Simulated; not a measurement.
# AuS3: a trial structure relaxed, part 3 of 4

Where does AuS3 go from the start given, Ni3Sn (D0_19) type (P6_3/mmc, No. 194)?

DFT PBE, scalar-relativistic, plane waves, PAW.

**4. Rough relaxation on the coarse mesh**

input.yaml

```yaml
crystal:
  lattice:
    - [6.9799303159, 0.0, 0.0]
    - [-3.489965158, 6.0447969703, 0.0]
    - [0.0, 0.0, 3.4476293431]
  atoms:
    - { symbol: S, position: [0.8298650357, 0.6597300715, 0.25] }
    - { symbol: S, position: [0.1701349643, 0.8298650357, 0.75] }
    - { symbol: S, position: [0.3402699285, 0.1701349643, 0.25] }
    - { symbol: S, position: [0.1701349643, 0.3402699285, 0.75] }
    - { symbol: S, position: [0.8298650357, 0.1701349643, 0.25] }
    - { symbol: S, position: [0.6597300715, 0.8298650357, 0.75] }
    - { symbol: Au, position: [0.3333333333, 0.6666666667, 0.25] }
    - { symbol: Au, position: [0.6666666667, 0.3333333333, 0.75] }
basis:
  ecutwfc: 420
kpoints:
  mp_grid: { grid: [3, 3, 6] }
hamiltonian:
  xc: pbe
scf:
  occupations: { method: gaussian, width: 0.1 }
  lower_state_search: "off"
output:
  forces: true
  stress: true
  eigenvalues: true
relax:
  adjacent_minimum: "off"
  f_tol: 0.04
  max_steps: 70
  cell: { stress_tol: 0.4 }
```

Started as:

```bash
$ dft run input.yaml --threads 1 --pin off --max-ram 2560MiB --backend cpu --events-out ev --progress --plain --runs-dir out
```

Log:

```text
Warning: RAYON_NUM_THREADS=1 ignored (pool sized by the plan → 1); use --threads N
Engine: dft, x86_64-unknown-linux-gnu
Pseudopotentials: kind: paw
Pseudopotential: S, paw, valence charge 6, recommended cutoff 420 eV (normal), S.paw
Pseudopotential: Au, paw, valence charge 19, recommended cutoff 420 eV (normal), Au.paw
Functional definition: PBE
  parameter kappa = 0.804
  parameter beta = 0.06672455060314922
  exchange = pbe_x(kappa = kappa, mu = beta*pi^2/3)
  correlation = pbe_c(beta = beta)
Crystal: 8 atoms, lattice volume = 145.463 Å³
Basis set: ecut = 420 eV, 2825 PW (Γ), exchange–correlation on 96×96×48 points (8 copies of the dense FFT grid, shifted against one another)
Bands: 45, of which v1, the nominal top of the filled ones, is band 37 counted from 1 (36 counted from 0)
Symmetry: 24 space group operations
Space group: P63/mmc (ITA 194), of the structure as read, at distance tolerance 5.3e-5 Å
k-points: 12 of 54
Non-local potential: S, projectors of the file, l = 0: 2, l = 1: 2, l = 2: 2
Non-local potential: Au, projectors of the file, l = 0: 3, l = 1: 2, l = 2: 2, l = 3: 1
PAW form: soft (Blöchl's): semilocal exchange-correlation on the pseudo side does not see the compensation charge
PAW one-centre angular grid: S, 110 points (default); XC on 64 Gauss nodes
PAW one-centre angular grid: Au, 590 points (default); XC on 64 Gauss nodes
Initial density: superposition of atomic densities (neutral atoms: chi_scale 0, normalization atom), corrected by the library's trained network
Initial wavefunctions: pseudopotential atomic-orbital guess
Functional: x = pbe(κ = 0.804, μ = 0.2195149727645171), c = pbe(β = 0.06672455060314922)
SCF iter   1: F=—  HF=-31705.951002 eV  |F-HF|=—  |Δ(HF+E_count)|=         —  Δρ=3.78e-3  dr2=9.74e-3  ethr=1.77e-3  ⟨swp⟩=5.8  Hψ=2078  notcnv=0
preconditioner: auto → Kerker (q_TF=auto, 2.438 Å⁻¹)  [metal: Δε(μ)=0.063 eV  Ē_g=7.873 eV  σ=0.100 eV  W_gap=0.34  n_scr=32 (ndim 8)  ℏωp=23.4 eV  f_vac=0.000  D(μ)=5.91/eV (n_scr^D=44)]
SCF iter   2: F=—  HF=-31705.953738 eV  |F-HF|=—  |Δ(HF+E_count)|=   2.74e-3  Δρ=2.09e-3  dr2=3.12e-3  ethr=1.32e-5  ⟨swp⟩=2.2  Hψ=828  notcnv=0
SCF iter   3: F=—  HF=-31705.955447 eV  |F-HF|=—  |Δ(HF+E_count)|=   1.71e-3  Δρ=2.31e-4  dr2=1.73e-4  ethr=4.22e-6  ⟨swp⟩=2.0  Hψ=873  notcnv=0
SCF iter   4: F=—  HF=-31705.955467 eV  |F-HF|=—  |Δ(HF+E_count)|=   1.99e-5  Δρ=7.60e-5  dr2=3.43e-5  ethr=2.33e-7  ⟨swp⟩=2.2  Hψ=798  notcnv=0
SCF iter   5: F=—  HF=-31705.955754 eV  |F-HF|=—  |Δ(HF+E_count)|=   2.87e-4  Δρ=3.01e-5  dr2=3.30e-6  ethr=4.63e-8  ⟨swp⟩=2.1  Hψ=731  notcnv=0
SCF iter   6: F=—  HF=-31705.955755 eV  |F-HF|=—  |Δ(HF+E_count)|=   1.05e-6  Δρ=1.06e-5  dr2=2.41e-7  ethr=4.46e-9  ⟨swp⟩=2.0  Hψ=826  notcnv=0
SCF iter   7: F=-31705.955755 eV  HF=-31705.955755 eV  |F-HF|=4.41e-9  |Δ(HF+E_count)|=   1.98e-7  Δρ=2.97e-6  dr2=1.51e-8  ethr=1.35e-10  ⟨swp⟩=9.0  Hψ=2287  notcnv=0
SCF 1 converged in 7 iterations: F = -31705.955755 eV  dr2 = 1.51e-8
relax step   1: F+E_penalty+E_count = -31705.95575514 eV  Δ(F+E_penalty+E_count) = +0.000e0 eV  max|allowed force component| = 1.602e-1 eV/Å  Δτ_max = 0.0000 Å  P = -0.578 GPa  Ω = 145.463 Å³  (7 SCF iters, dr2 threshold 1.00e-7 eV, accepted)
Crystal: 8 atoms, lattice volume = 145.069 Å³
Basis set: ecut = 420 eV, 2861 PW (Γ), exchange–correlation on 96×96×48 points (8 copies of the dense FFT grid, shifted against one another)
Initial density: handed on by an earlier stage of this run
Initial wavefunctions: those handed on with the density
iter 1 solved again at ethr=3.89e-5 eV; its pass at ethr=3.10e-3 eV (dr2=2.88e-2 eV) is discarded
SCF iter   1: F=—  HF=-31705.995492 eV  |F-HF|=—  |Δ(HF+E_count)|=         —  Δρ=4.23e-3  dr2=2.95e-2  ethr=3.89e-5  ⟨swp⟩=1.9  Hψ=2476  notcnv=0
preconditioner: auto → Kerker (q_TF=auto, 2.439 Å⁻¹)  [metal: Δε(μ)=0.072 eV  Ē_g=7.924 eV  σ=0.100 eV  W_gap=0.39  n_scr=32 (ndim 8)  ℏωp=23.5 eV  f_vac=0.000  D(μ)=4.80/eV (n_scr^D=32)]
SCF iter   2: F=—  HF=-31705.991466 eV  |F-HF|=—  |Δ(HF+E_count)|=   4.03e-3  Δρ=1.87e-3  dr2=6.35e-3  ethr=3.89e-5  ⟨swp⟩=1.0  Hψ=540  notcnv=0
SCF iter   3: F=—  HF=-31705.990509 eV  |F-HF|=—  |Δ(HF+E_count)|=   9.57e-4  Δρ=3.29e-4  dr2=2.72e-4  ethr=8.58e-6  ⟨swp⟩=2.1  Hψ=674  notcnv=0
SCF iter   4: F=—  HF=-31705.990698 eV  |F-HF|=—  |Δ(HF+E_count)|=   1.89e-4  Δρ=9.16e-5  dr2=2.40e-5  ethr=3.68e-7  ⟨swp⟩=2.6  Hψ=912  notcnv=0
SCF iter   5: F=—  HF=-31705.990698 eV  |F-HF|=—  |Δ(HF+E_count)|=   4.37e-7  Δρ=2.54e-5  dr2=2.62e-6  ethr=3.25e-8  ⟨swp⟩=2.3  Hψ=785  notcnv=0
SCF iter   6: F=-31705.990698 eV  HF=-31705.990698 eV  |F-HF|=2.96e-8  |Δ(HF+E_count)|=   2.04e-7  Δρ=8.28e-6  dr2=2.27e-7  ethr=1.08e-9  ⟨swp⟩=5.6  Hψ=2169  notcnv=0
SCF 2 converged in 6 iterations: F = -31705.990698 eV  dr2 = 2.27e-7
relax step   2: F+E_penalty+E_count = -31705.99069833 eV  Δ(F+E_penalty+E_count) = -3.494e-2 eV  max|allowed force component| = 1.745e-1 eV/Å  Δτ_max = 0.0247 Å  P = +0.031 GPa  Ω = 145.069 Å³  energy of the carried Pulay correction = +4.914e-5 eV  (6 SCF iters, dr2 threshold 8.00e-7 eV, accepted)
Crystal: 8 atoms, lattice volume = 146.200 Å³
Basis set: ecut = 420 eV, 2873 PW (Γ), exchange–correlation on 96×96×48 points (8 copies of the dense FFT grid, shifted against one another)
iter 1 solved again at ethr=2.14e-4 eV; its pass at ethr=3.10e-3 eV (dr2=1.58e-1 eV) is discarded
SCF iter   1: F=—  HF=-31706.031752 eV  |F-HF|=—  |Δ(HF+E_count)|=         —  Δρ=8.16e-3  dr2=1.58e-1  ethr=2.14e-4  ⟨swp⟩=1.0  Hψ=2172  notcnv=0
preconditioner: auto → Resta (q_TF=auto, 2.436 Å⁻¹)  ε∞=9.9  [insulator: Δε(μ)=0.112 eV  Ē_g=7.845 eV  σ=0.100 eV  W_gap=0.54  n_scr=32 (ndim 8)  ℏωp=23.4 eV  f_vac=0.000  D(μ)=2.32/eV (n_scr^D=6)  ε∞_Penn≈9.9]
SCF iter   2: F=—  HF=-31706.007340 eV  |F-HF|=—  |Δ(HF+E_count)|=   2.44e-2  Δρ=3.39e-3  dr2=2.76e-2  ethr=2.14e-4  ⟨swp⟩=1.0  Hψ=540  notcnv=0
SCF iter   3: F=—  HF=-31706.002270 eV  |F-HF|=—  |Δ(HF+E_count)|=   5.07e-3  Δρ=6.19e-4  dr2=5.38e-4  ethr=3.73e-5  ⟨swp⟩=2.2  Hψ=681  notcnv=0
SCF iter   4: F=—  HF=-31706.002528 eV  |F-HF|=—  |Δ(HF+E_count)|=   2.58e-4  Δρ=1.21e-4  dr2=1.53e-5  ethr=7.28e-7  ⟨swp⟩=2.0  Hψ=941  notcnv=0
iter 5 did not close the SCF: its close was put off for the readings that it lacked (scf_convergence_deferred on its scf_iter line)
SCF iter   5: F=-31706.002532 eV  HF=-31706.002532 eV  |F-HF|=1.22e-7  |Δ(HF+E_count)|=   3.99e-6  Δρ=2.21e-5  dr2=6.09e-7  ethr=2.07e-8  ⟨swp⟩=2.4  Hψ=877  notcnv=0
SCF iter   6: F=-31706.002533 eV  HF=-31706.002532 eV  |F-HF|=3.27e-9  |Δ(HF+E_count)|=   3.38e-7  Δρ=3.13e-6  dr2=1.42e-8  ethr=8.23e-10  ⟨swp⟩=2.8  Hψ=1975  notcnv=0
SCF 3 converged in 6 iterations: F = -31706.002533 eV  dr2 = 1.42e-8
relax step   3: F+E_penalty+E_count = -31706.00253250 eV  Δ(F+E_penalty+E_count) = -1.183e-2 eV  max|allowed force component| = 9.525e-2 eV/Å  Δτ_max = 0.0673 Å  P = -1.403 GPa  Ω = 146.200 Å³  energy of the carried Pulay correction = -9.142e-5 eV  (6 SCF iters, dr2 threshold 8.00e-7 eV, accepted)
Crystal: 8 atoms, lattice volume = 142.508 Å³
Basis set: ecut = 420 eV, 2765 PW (Γ), exchange–correlation on 96×96×48 points (8 copies of the dense FFT grid, shifted against one another)
iter 1 solved again at ethr=4.47e-5 eV; its pass at ethr=3.10e-3 eV (dr2=3.31e-2 eV) is discarded
SCF iter   1: F=—  HF=-31706.020926 eV  |F-HF|=—  |Δ(HF+E_count)|=         —  Δρ=3.31e-3  dr2=3.10e-2  ethr=4.47e-5  ⟨swp⟩=1.0  Hψ=2305  notcnv=0
preconditioner: auto → Kerker (q_TF=auto, 2.446 Å⁻¹)  [metal: Δε(μ)=0.078 eV  Ē_g=7.935 eV  σ=0.100 eV  W_gap=0.38  n_scr=32 (ndim 8)  ℏωp=23.7 eV  f_vac=0.000  D(μ)=3.80/eV (n_scr^D=32)]
SCF iter   2: F=—  HF=-31706.016792 eV  |F-HF|=—  |Δ(HF+E_count)|=   4.13e-3  Δρ=1.50e-3  dr2=7.68e-3  ethr=4.19e-5  ⟨swp⟩=1.0  Hψ=540  notcnv=0
SCF iter   3: F=—  HF=-31706.015441 eV  |F-HF|=—  |Δ(HF+E_count)|=   1.35e-3  Δρ=3.08e-4  dr2=3.20e-4  ethr=1.04e-5  ⟨swp⟩=2.2  Hψ=685  notcnv=0
SCF iter   4: F=—  HF=-31706.015642 eV  |F-HF|=—  |Δ(HF+E_count)|=   2.01e-4  Δρ=7.05e-5  dr2=1.10e-5  ethr=4.32e-7  ⟨swp⟩=2.2  Hψ=716  notcnv=0
SCF iter   5: F=—  HF=-31706.015641 eV  |F-HF|=—  |Δ(HF+E_count)|=   1.10e-6  Δρ=1.82e-5  dr2=1.24e-6  ethr=1.48e-8  ⟨swp⟩=2.3  Hψ=845  notcnv=0
SCF iter   6: F=-31706.015641 eV  HF=-31706.015641 eV  |F-HF|=1.91e-8  |Δ(HF+E_count)|=   9.93e-9  Δρ=4.84e-6  dr2=8.34e-8  ethr=1.08e-9  ⟨swp⟩=5.2  Hψ=2071  notcnv=0
SCF 4 converged in 6 iterations: F = -31706.015641 eV  dr2 = 8.34e-8
relax step   4: F+E_penalty+E_count = -31706.01564067 eV  Δ(F+E_penalty+E_count) = -1.311e-2 eV  max|allowed force component| = 1.722e-2 eV/Å  Δτ_max = 0.0141 Å  P = +0.732 GPa  Ω = 142.508 Å³  energy of the carried Pulay correction = +3.713e-4 eV  (6 SCF iters, dr2 threshold 8.00e-7 eV, accepted)
Crystal: 8 atoms, lattice volume = 144.036 Å³
Basis set: ecut = 420 eV, 2813 PW (Γ), exchange–correlation on 96×96×48 points (8 copies of the dense FFT grid, shifted against one another)
iter 1 solved again at ethr=1.61e-6 eV; its pass at ethr=3.10e-3 eV (dr2=1.19e-3 eV) is discarded
SCF iter   1: F=—  HF=-31706.018421 eV  |F-HF|=—  |Δ(HF+E_count)|=         —  Δρ=7.50e-4  dr2=5.39e-4  ethr=1.61e-6  ⟨swp⟩=2.0  Hψ=2283  notcnv=0
preconditioner: auto → Kerker (q_TF=auto, 2.442 Å⁻¹)  [metal: Δε(μ)=0.068 eV  Ē_g=7.895 eV  σ=0.100 eV  W_gap=0.36  n_scr=32 (ndim 8)  ℏωp=23.6 eV  f_vac=0.000  D(μ)=3.90/eV (n_scr^D=32)]
SCF iter   2: F=—  HF=-31706.018575 eV  |F-HF|=—  |Δ(HF+E_count)|=   1.53e-4  Δρ=3.92e-4  dr2=1.46e-4  ethr=7.28e-7  ⟨swp⟩=1.0  Hψ=540  notcnv=0
SCF iter   3: F=—  HF=-31706.018562 eV  |F-HF|=—  |Δ(HF+E_count)|=   1.25e-5  Δρ=5.64e-5  dr2=5.00e-6  ethr=1.97e-7  ⟨swp⟩=2.4  Hψ=835  notcnv=0
iter 4 did not close the SCF: its close was put off for the readings that it lacked (scf_convergence_deferred on its scf_iter line)
SCF iter   4: F=-31706.018564 eV  HF=-31706.018564 eV  |F-HF|=1.18e-7  |Δ(HF+E_count)|=   1.85e-6  Δρ=1.78e-5  dr2=6.58e-7  ethr=6.75e-9  ⟨swp⟩=2.1  Hψ=809  notcnv=0
iter 5 did not close the SCF: its close was put off for the readings that it lacked (scf_convergence_deferred on its scf_iter line)
SCF iter   5: F=-31706.018564 eV  HF=-31706.018564 eV  |F-HF|=5.80e-8  |Δ(HF+E_count)|=   2.70e-7  Δρ=5.14e-6  dr2=1.13e-7  ethr=8.89e-10  ⟨swp⟩=2.0  Hψ=878  notcnv=0
SCF iter   6: F=-31706.018564 eV  HF=-31706.018564 eV  |F-HF|=3.13e-9  |Δ(HF+E_count)|=   6.17e-9  Δρ=1.35e-6  dr2=7.13e-9  ethr=1.52e-10  ⟨swp⟩=2.0  Hψ=1554  notcnv=0
SCF 5 converged in 6 iterations: F = -31706.018564 eV  dr2 = 7.13e-9
relax step   5: F+E_penalty+E_count = -31706.01856440 eV  Δ(F+E_penalty+E_count) = -2.924e-3 eV  max|allowed force component| = 1.520e-2 eV/Å  Δτ_max = 0.0103 Å  P = -0.079 GPa  Ω = 144.036 Å³  energy of the carried Pulay correction = +1.784e-4 eV  (6 SCF iters, dr2 threshold 8.00e-7 eV, accepted)
Initial wavefunctions: pseudopotential atomic-orbital guess (no wavefunctions were taken with the density)
iter 1 solved again at ethr=5.42e-8 eV; its pass at ethr=3.10e-3 eV (dr2=4.01e-5 eV) is discarded
SCF iter   1: F=—  HF=-31706.018005 eV  |F-HF|=—  |Δ(HF+E_count)|=         —  Δρ=1.03e-4  dr2=6.09e-7  ethr=5.42e-8  ⟨swp⟩=3.1  Hψ=3455  notcnv=0
preconditioner: auto → Kerker (q_TF=auto, 2.442 Å⁻¹)  [metal: Δε(μ)=0.071 eV  Ē_g=7.896 eV  σ=0.100 eV  W_gap=0.38  n_scr=32 (ndim 8)  ℏωp=23.6 eV  f_vac=0.000  D(μ)=3.86/eV (n_scr^D=32)]
SCF iter   2: F=—  HF=-31706.018328 eV  |F-HF|=—  |Δ(HF+E_count)|=   3.24e-4  Δρ=5.20e-5  dr2=1.51e-7  ethr=8.23e-10  ⟨swp⟩=2.6  Hψ=928  notcnv=0
iter 3 did not close the SCF: its close was put off for the readings that it lacked (scf_convergence_deferred on its scf_iter line)
SCF iter   3: F=-31706.018359 eV  HF=-31706.018359 eV  |F-HF|=3.42e-8  |Δ(HF+E_count)|=   3.07e-5  Δρ=2.14e-6  dr2=1.76e-9  ethr=2.04e-10  ⟨swp⟩=2.2  Hψ=870  notcnv=0
iter 4 did not close the SCF: its close was put off for the readings that it lacked (scf_convergence_deferred on its scf_iter line)
SCF iter   4: F=-31706.018359 eV  HF=-31706.018359 eV  |F-HF|=8.73e-11  |Δ(HF+E_count)|=   3.46e-8  Δρ=5.34e-7  dr2=6.21e-10  ethr=2.38e-12  ⟨swp⟩=2.3  Hψ=887  notcnv=0
iter 5 did not close the SCF: its close was put off for the readings that it lacked (scf_convergence_deferred on its scf_iter line)
SCF iter   5: F=-31706.018359 eV  HF=-31706.018359 eV  |F-HF|=0.00e0  |Δ(HF+E_count)|=  9.46e-11  Δρ=1.65e-7  dr2=8.79e-11  ethr=1.00e-12  ⟨swp⟩=2.7  Hψ=863  notcnv=0
SCF iter   6: F=-31706.018359 eV  HF=-31706.018359 eV  |F-HF|=1.09e-11  |Δ(HF+E_count)|=  2.55e-11  Δρ=4.22e-8  dr2=2.95e-12  ethr=1.00e-12  ⟨swp⟩=2.2  Hψ=1401  notcnv=0
SCF 6 converged in 6 iterations: F = -31706.018359 eV  dr2 = 2.95e-12
relax step   6: F+E_penalty+E_count = -31706.01835903 eV  Δ(F+E_penalty+E_count) = +2.054e-4 eV  max|allowed force component| = 1.522e-2 eV/Å  Δτ_max = 0.0000 Å  P = -0.078 GPa  Ω = 144.036 Å³  stress off target by 8.84e-2 GPa  SCF on the basis re-selected at this cell (its energy is not comparable with the rows above)  (6 SCF iters)
basis re-selected at this cell: Δ(F+E_penalty+E_count) = +2.054e-4 eV, ΔP = +0.000 GPa vs the last step (what re-selecting the basis moved, of the pressure what is left beyond the Pulay correction that the steps carried, after the strain that the cell walked since its last selection, with what the two solves' SCF thresholds leave and, on support functions, any second-order correction that the steps lacked; it is no measure of the basis error at this ecutwfc). This SCF's stress stands 8.84e-2 GPa from its target on what of the cell is left free (relax.cell.stress_tol is 4.00e-1 GPa) and its largest allowed force component is 1.52e-2 eV/Å (relax.f_tol is 4.00e-2 eV/Å): within both
SCF converged after 6 iterations
Free energy (F): -31706.018359 eV
Harris-Foulkes:  -31706.018359 eV  (|F-HF|=1.09e-11)
Internal energy: -31705.999072 eV  (E = F + TS)
E sigma→0 (E₀):  -31706.008716 eV
Entropy (-TS):   -0.019287 eV (-2.411 meV/atom)
Fermi energy:    10.543633 eV
--- Per-component energies (eV) ---
  E_band       = -656.310412
  E_kinetic    = 1833.447142
  E_local      = -6226.181908  (includes V_loc(G=0)·N_el)
  E_nonlocal   = 325.335923
  E_hartree    = 2614.635864
  E_xc         = -1030.803593
  E_vxc        = -1065.032526  (∫ρ·V_xc dr)
  E_paw        = -23014.548211  (= ΣΔE_a)
  E_vpaw       = -753.153683  (= ΣTr[D̂ρ^β])
  E_aug_tail   = 0.002829  (compensation charges beyond the density's cutoff)
  E_ewald      = -6207.887119
  E_smearing   = -0.019287  (= −TS)
  E_closure    = -0.000000  (closes the sum)
  Σ components = -31706.018359   (vs F -31706.018359, Δ=0.00e0)
--- Forces (eV/Å), atoms counted from 1 ---
  atom   1  S     -0.00000000     0.01521870     0.00000000
  atom   2  S     -0.01317978     0.00760935    -0.00000000
  atom   3  S     -0.01317978    -0.00760935     0.00000000
  atom   4  S      0.00000000    -0.01521870    -0.00000000
  atom   5  S      0.01317978    -0.00760935     0.00000000
  atom   6  S      0.01317978     0.00760935    -0.00000000
  atom   7  Au     0.00000000     0.00000000     0.00000000
  atom   8  Au     0.00000000    -0.00000000    -0.00000000
  max |Σ_I F_I| component: 1.56e-17 eV/Å
--- Stress (GPa, compression-positive) ---
       -0.073491      -0.000000       0.000000
       -0.000000      -0.073491       0.000000
        0.000000       0.000000      -0.088359
  P = ⅓ Tr σ = -0.0784 GPa (-0.784 kbar)
--- Band table (eV; the first three rows and the last of 12) ---
  k-point 0: bands = ["-94.8477", "-94.8477", "-46.3410", "-46.3410", "-46.2810", "-46.2810", "-46.2807", "-46.2807", "-5.4455", "-3.9486", "-3.9486", "-1.8001", "-1.8001", "-1.0568", "2.8493", "5.4427", "5.4427", "5.6542", "5.6814", "6.0067", "6.0067", "6.1781", "6.1781", "6.2061", "6.2378", "6.2378", "6.6902", "7.5187", "7.6430", "7.6430", "8.0870", "8.0870", "8.9415", "8.9415", "9.1997", "9.1997", "11.1571", "11.1571", "11.1724", "11.1724", "11.3949", "12.6614", "12.9031", "14.9347", "16.2650"]
  k-point 1: bands = ["-94.8476", "-94.8476", "-46.3454", "-46.3453", "-46.2806", "-46.2806", "-46.2803", "-46.2803", "-5.1467", "-3.7122", "-3.7122", "-1.7457", "-1.7457", "-1.1074", "3.2503", "4.7673", "5.2602", "5.2602", "5.3129", "5.3129", "5.7554", "5.7554", "5.9800", "6.0503", "6.3537", "6.4220", "6.4220", "6.7518", "6.7518", "8.4489", "8.4489", "9.3301", "9.3301", "9.3521", "9.4115", "9.4115", "9.8121", "10.6786", "10.6786", "11.9371", "11.9371", "11.9643", "12.9821", "13.5685", "16.5527"]
  k-point 2: bands = ["-94.8474", "-94.8474", "-46.3541", "-46.3541", "-46.2798", "-46.2798", "-46.2797", "-46.2797", "-4.2843", "-3.0668", "-3.0668", "-1.7740", "-1.7740", "-1.7001", "3.9269", "4.1301", "4.1301", "4.3053", "4.3461", "4.3461", "5.9934", "5.9934", "6.2045", "6.2045", "6.3512", "6.3512", "6.3748", "6.5640", "6.8621", "7.7303", "7.7303", "8.0865", "9.3214", "9.6890", "9.6890", "9.9760", "9.9760", "10.0979", "11.8645", "11.8645", "11.9191", "11.9191", "12.2817", "14.6209", "15.8374"]
  k-point 11: bands = ["-94.8474", "-94.8474", "-46.3584", "-46.3584", "-46.2794", "-46.2794", "-46.2794", "-46.2794", "-2.8084", "-2.8084", "-2.4639", "-2.4639", "-2.2895", "-2.2895", "3.5992", "3.5992", "4.0403", "4.0403", "4.2983", "4.2983", "5.4648", "5.4648", "6.2828", "6.2828", "6.9017", "6.9017", "7.2112", "7.2112", "7.5023", "7.5023", "7.5484", "7.5484", "9.0065", "9.0065", "9.7223", "9.7223", "10.1848", "10.1848", "10.5938", "10.5938", "11.2948", "11.2948", "13.5572", "13.5572", "16.3507"]
--- Relaxed structure (5 steps of the walk, 5 accepted, 1 SCFs on fresh bases) ---
  F+E_penalty+E_count = -31706.01835903 eV   max|allowed force component| = 1.522e-2 eV/Å   (the final SCF, on the basis selected at the relaxed cell)
  cell:  # Å, volume = 144.0361 Å³
    - [7.037013514090491, 2.9103666971876743e-11, 9.41664976339874e-30]
    - [-3.51850675707045, 6.0942324699622175, 1.9722328297628994e-18]
    - [-1.0521121033476022e-33, 1.1248562704071362e-18, 3.3586431470153655]
  atoms:
    - { symbol: S, position: [0.8354610343966382, 0.6709220687932763, 0.25] }
    - { symbol: S, position: [0.16453896560336195, 0.835461034396638, 0.75] }
    - { symbol: S, position: [0.32907793120672396, 0.164538965603362, 0.25] }
    - { symbol: S, position: [0.16453896560336198, 0.329077931206724, 0.75] }
    - { symbol: S, position: [0.835461034396638, 0.164538965603362, 0.25] }
    - { symbol: S, position: [0.6709220687932762, 0.8354610343966382, 0.75] }
    - { symbol: Au, position: [0.33333333333333337, 0.6666666666666669, 0.25] }
    - { symbol: Au, position: [0.6666666666666667, 0.3333333333333333, 0.75] }
```

Wall time 14 s (1 thread of Intel Xeon 6975P-C (Granite Rapids), shared host); peak memory 0.44 GiB.

Step by step:

| step | E - E(step 1) (eV/cell) | largest force component (eV/Å) | pressure (GPa) | volume (Å³) |
| --- | --- | --- | --- | --- |
| 1 | 0.0000 | 0.1602 | -0.58 | 145.46 |
| 2 | -0.0349 | 0.1745 | 0.03 | 145.07 |
| 3 | -0.0468 | 0.0953 | -1.40 | 146.20 |
| 4 | -0.0599 | 0.0172 | 0.73 | 142.51 |
| 5 | -0.0628 | 0.0152 | -0.08 | 144.04 |
| 6 | -0.0626 | 0.0152 | -0.08 | 144.04 |

Step 1 is the start. Step 6 repeats the geometry before it on a plane-wave basis chosen anew for that cell, so its energy need not be comparable with the rows above.

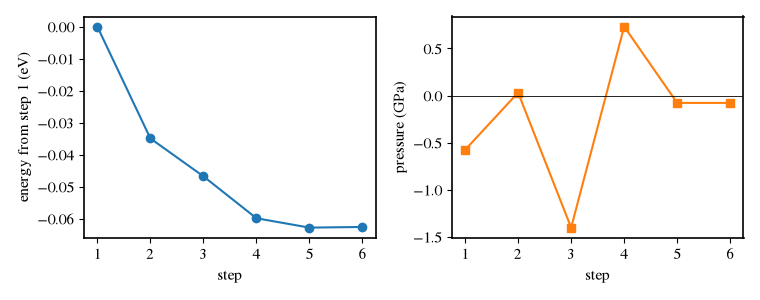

Energy and pressure along the relaxation.

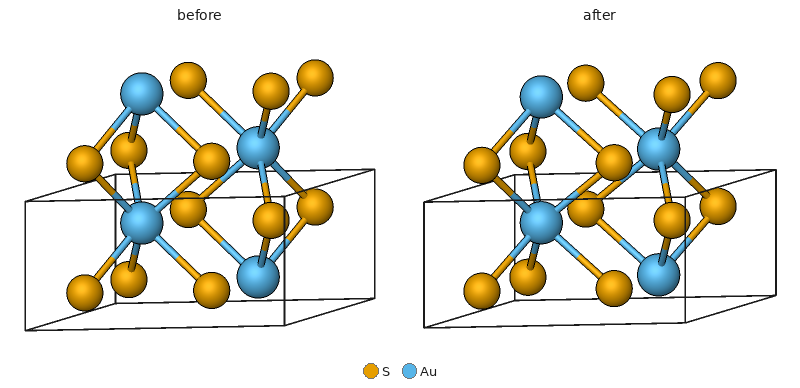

The structure before (left) and after (right) the relaxation, drawn at the same scale.

|  | before | after | change |
| --- | --- | --- | --- |
| a (Å) | 6.980 | 7.037 | +0.8 % |
| b (Å) | 6.980 | 7.037 | +0.8 % |
| c (Å) | 3.448 | 3.359 | -2.6 % |
| volume (Å³/atom) | 18.18 | 18.00 | -1.0 % |
| shortest distance (Å) | 2.620 | 2.616 | -0.2 % |
| space group (0.01 Å) | P6_3/mmc | P6_3/mmc | same |

Forces and stress were held to the start's 24 operations: a distortion of lower symmetry was not tested.

[end of part 3 of 4]
